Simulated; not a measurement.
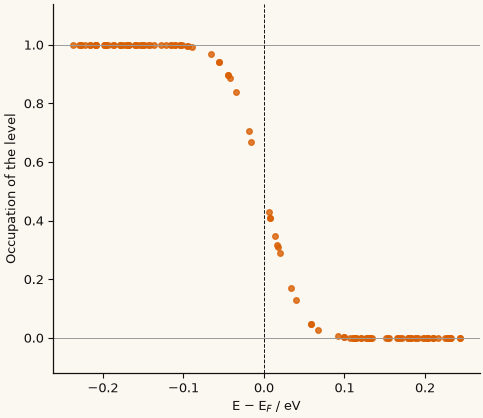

Occupations of the one-electron levels of the k mesh against their energy, from a run on Tb, space group P6_3/mmc, 2 atoms in the cell, with the program.

Name the smearing function and its width.

Answer. Gaussian smearing with a width of 0.05 eV. The occupations stay between 0 and 1 and die off fast, as an error function; the slope at the Fermi level is 1/(√π × width).

Run time: the run behind this (2 atoms in its input) needed 50 s of wall time on 4 threads of Arm Neoverse V1, with a peak memory of 1.3 GiB. The host was shared, so the time is rough. The program was a development build.
